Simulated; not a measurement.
# Cs on Ag(111): the work function

The potential energy of an electron, averaged over planes parallel to the surface, for a clean slab of Ag(111) and one with Cs on its upper face (PBE). Zero is each slab's Fermi level.

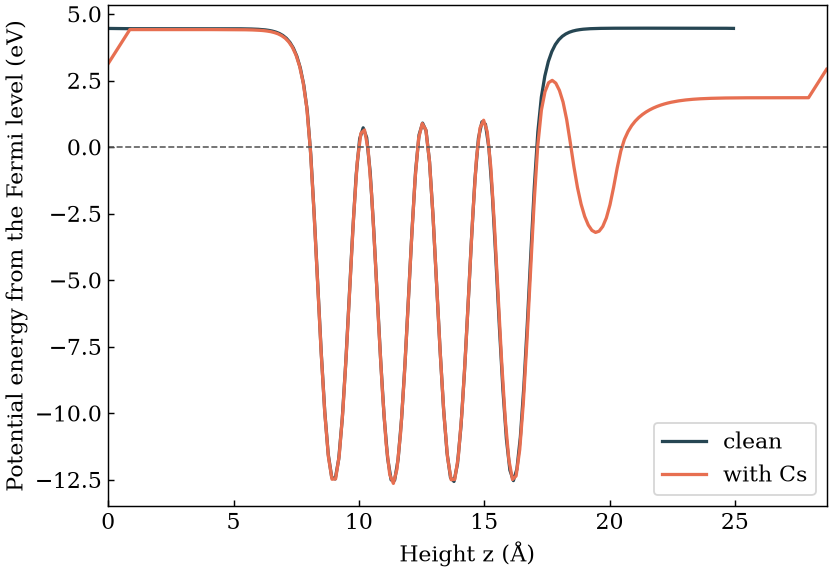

There is one Cs atom to 29.0 Å² of surface. Cs lowers the work function of the covered face from 4.47 to 1.86 eV; the bare lower face of the same slab stays at 4.42 eV. A drop means that the layer carries a dipole with its positive end outwards, of 0.42 e Å for each adsorbate. The slopes at the cell's edges are the counter-step of the dipole correction.

Unless a measurement is named, the values are calculated.

Measured cost of the runs behind these results (PBE, cutoff 420 eV), all on 4 threads of Arm Neoverse V2, shared host:

| run | formula | atoms | k-mesh | wall time |
| --- | --- | --- | --- | --- |
| relaxation of atoms | Ag | 4 | 12×12×1 | 11 s |
| relaxation of atoms and DOS | CsAg16 | 17 | 6×6×1 | 2.8 min |
